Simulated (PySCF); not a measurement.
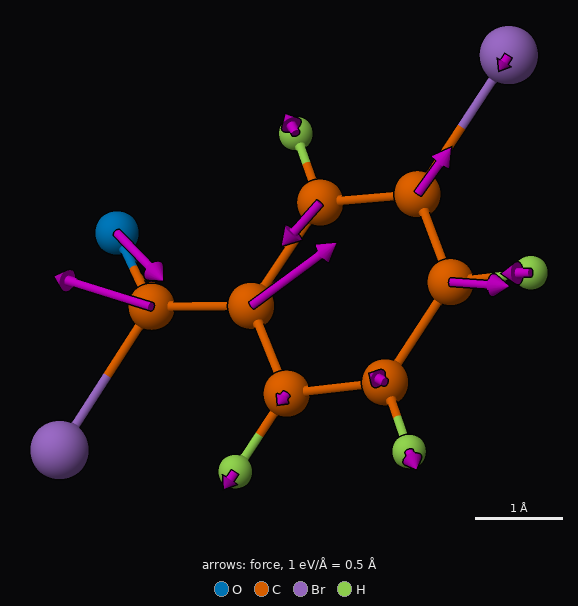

Starting geometry of C7H4Br2O with the computed forces as purple arrows. The picture is a ball-and-stick view, seen at a tilt.

The start comes from GFN2-xTB. Its atoms were then displaced at random by about 0.01 Å.

Level of theory: PySCF, PBE0-D3(BJ)/def2-SVP geometry optimisation, gas phase. 

### Is this structure relaxed? If not, where do the atoms go?

It isn't relaxed: the largest force vector, on a C atom, is 3.14 eV/Å. The final displacements follow the starting forces only in part (cosine between the two patterns 0.55). After 11 geometry steps the energy has fallen by 16.7 kJ/mol. The largest move after the best rigid fit is that of a Br atom, 0.058 Å. By element the largest moves are Br 0.058 Å, O 0.052 Å, H 0.036 Å, C 0.034 Å. Among the contacts that change: C–C 1.432 → 1.485 Å, Br–C 1.914 → 1.884 Å, C–C 1.429 → 1.403 Å, C–H 1.117 → 1.091 Å. Among the angles between lasting bonds that change: O–C–C 129.6° → 125.4°, C–C–C 127.1° → 124.3°, C–C–C 117.5° → 120.2°.

Run time: the PBE0-D3(BJ)/def2-SVP geometry optimisation behind this (14 atoms in its input) took 5.5 min of wall time on one thread of Arm Neoverse V1, with a peak memory of 0.93 GiB. The host was shared with other jobs, which can slow a run.
